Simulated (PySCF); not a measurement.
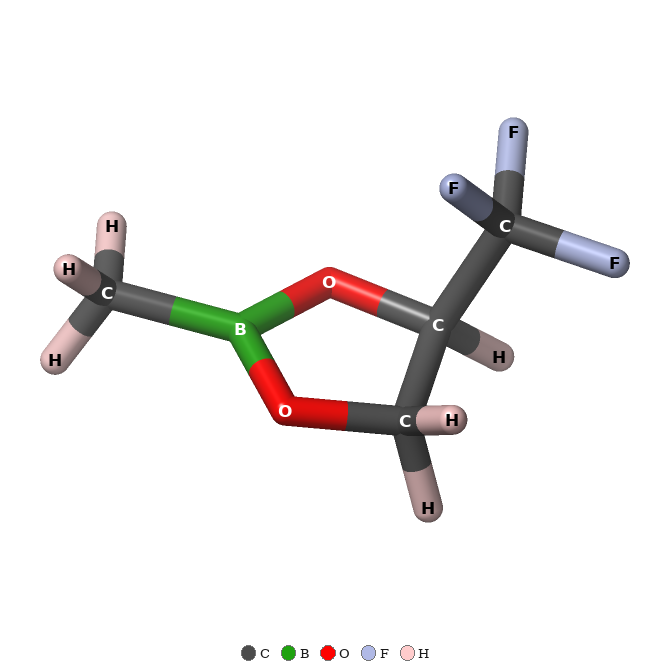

Geometry: a frame of a GFN2-xTB molecular-dynamics simulation, not a minimum. Level of theory: PBE0/pcSseg-1, gas phase (PySCF 2.14.0).

What is the LUMO energy (Kohn–Sham orbital)?

0.63 eV.

Estimate the HOMO energy (Kohn–Sham orbital).

−8.35 eV.

What is the dipole moment?

1.88 D.

Cost: the PBE0/pcSseg-1 NMR shielding run behind this (16 atoms in its input) took 68 s of wall time on one thread (processor not recorded).
